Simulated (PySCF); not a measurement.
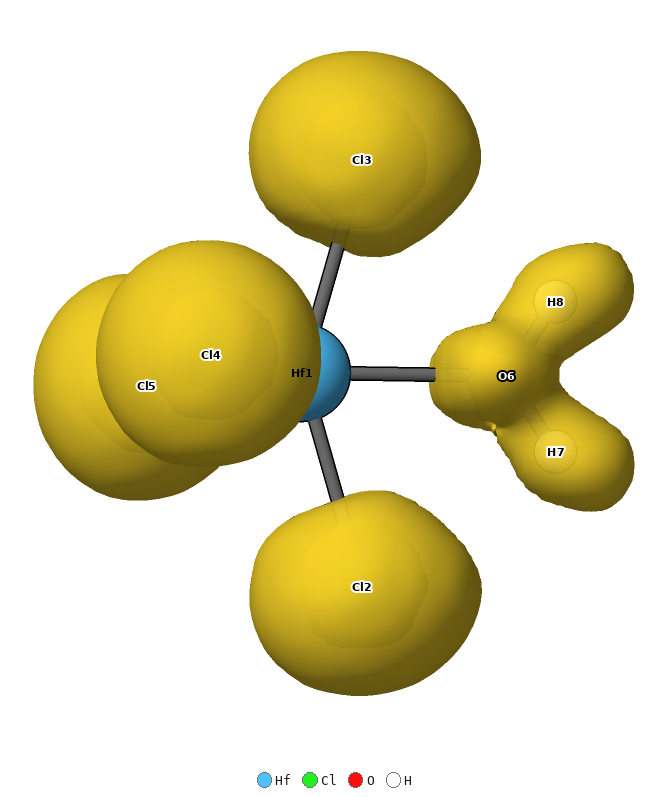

The picture shows: Cl$_{4}$H$_{2}$HfO (Hf(Cl)4(H2O)). Isosurface of the ELF at 0.75 (yellow), seen at a tilt. Only the valence region is drawn (cores and ρ < 0.01 e/Å³ removed).

Core potentials replace the inner electrons of Hf.

These are results of RKS PBE, Hf def2-SVP with ECP60, Cl def2-SVP, O def2-SVP, H def2-SVP; non-relativistic Hamiltonian with scalar-relativistic core potentials where named; density fitting (PySCF), not measurements.

Input

```
mol = gto.M(atom='''
Hf    -0.02564    -0.04441     0.00000
Cl    -0.53708    -0.52285     2.31403
Cl    -0.18425    -0.72655    -2.31403
Cl     2.30172     0.17748     0.16340
Cl    -0.99719     2.08207    -0.16340
O     -1.15832    -2.00630     0.00000
H     -1.48678    -2.43787     0.81477
H     -1.36784    -2.50654    -0.81477''',
    basis={'Hf': 'def2-SVP', 'Cl': 'def2-SVP', 'O': 'def2-SVP', 'H': 'def2-SVP'},
    ecp={'Hf': 'def2-SVP'},
    charge=0, spin=0)
mf = dft.RKS(mol, xc='PBE')
mf.grids.atom_grid = (75, 302)  # f atoms: at least (60, 302), unpruned
mf = mf.density_fit()  # Hf def2-universal-JKFIT, Cl def2-universal-JKFIT, O def2-universal-JKFIT, H def2-universal-JKFIT
mf.conv_tol = 1e-09; mf.max_cycle = 55
mf.kernel(dm0)
```

Launched as:

```sh
OMP_NUM_THREADS=2 python run.py
```

**Where are the electrons localised?**

The surface consists of four regions wrapped around Cl (the valence shell of each) and one joined region spread over several atoms (H, O), in which their bonds and any lone pairs are merged.

Values along some short contacts:
Hf–O (2.27 Å): the ELF peaks at about 0.90 in the valence shell of O, 0.6 Å from its nucleus, and drops to about 0.10 between the two atoms. Hf–Cl (2.34 Å): the ELF peaks at about 0.85 in the valence shell of Cl, 0.8 Å from its nucleus, and is about 0.35 at the midpoint.

Cost: the PySCF run behind this (8 atoms in its input) took 18 s on 2 threads of Arm Neoverse V2. The host was shared with other jobs, which can slow a run.
